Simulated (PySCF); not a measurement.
## Electronic structure of CH2S (methanethial) in real space

The calculation's input:

```
{"job": {"kind": "sp", "xc": "B3LYP", "basis": "def2-TZVP", "d3": "d3bj", "grid": 2}, "charge": 0, "multiplicity": 1}
C     -0.097219     0.016404    -0.205308
S      1.453174    -0.194839    -0.568779
H     -0.678502     0.877443    -0.572356
H     -0.656682    -0.689141     0.429688
```

Command:

```sh
OMP_NUM_THREADS=1 python redox_run.py task.json out
```

Geometry: PBE0-D3(BJ)/def2-SVP.

The calculation used DFT single point, gas phase, functional B3LYP (PySCF 2.14.0, density-fitted response routines).

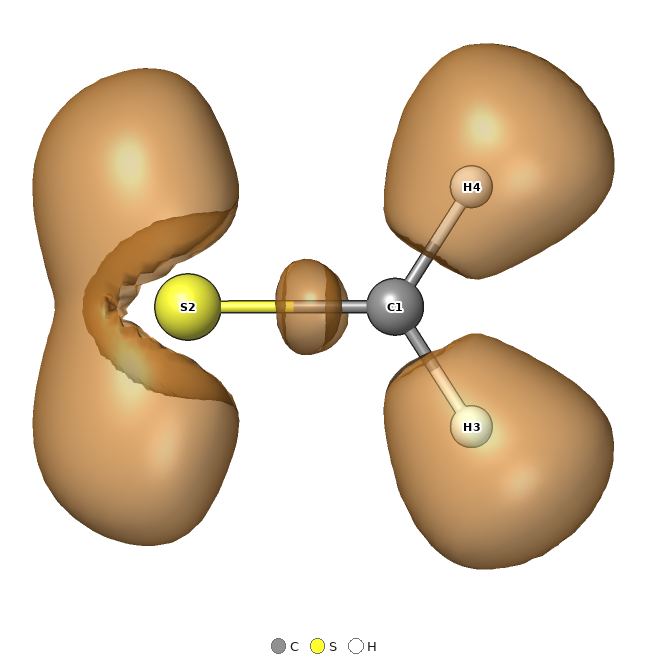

Figure 1. Isosurface of the electron localisation function at 0.8 (orange), seen across its widest extent. Core shells and regions of very low density are left out.

Q: Describe the localisation domains.

A: The ELF exceeds this value in one region between bonded C–S atoms (shared pairs), two regions around hydrogen nuclei and one ring or bowl of non-bonding electrons around S.


C–S (1.61 Å): the ELF peaks at about 0.90 between the atoms (a covalent bond). C–H (1.10 Å): the ELF climbs to about 1 towards the hydrogen, as it does in any bond to H; a covalent bond by its length.

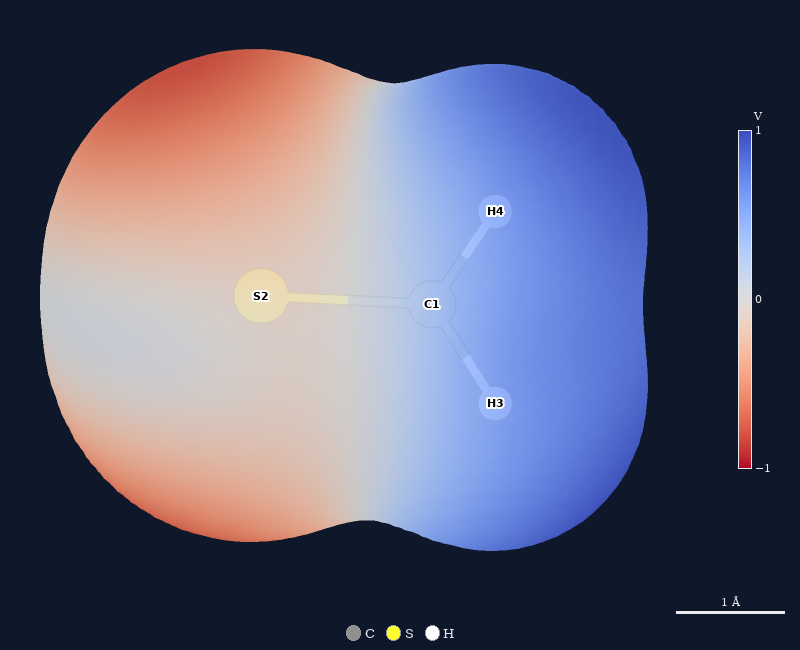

Figure 2. The molecular electrostatic potential painted on the density surface at 0.001 e/bohr³, seen at a tilt; the colour scale runs from red (negative) to blue (positive).

Q: Describe the electrostatic potential map.

A: The most negative region (about −0.8 V) lies over S2, the most positive (about +0.9 V) over H3 and H4.

Q: How polar is the molecule by this calculation?

A: Its dipole moment is 1.69 D.

The PySCF run behind this (4 atoms in its input) took 1.9 s (wall time) on one thread of Intel Xeon at 2.7 GHz, with a peak memory of 0.36 GiB. The host was shared, so the time is rough.
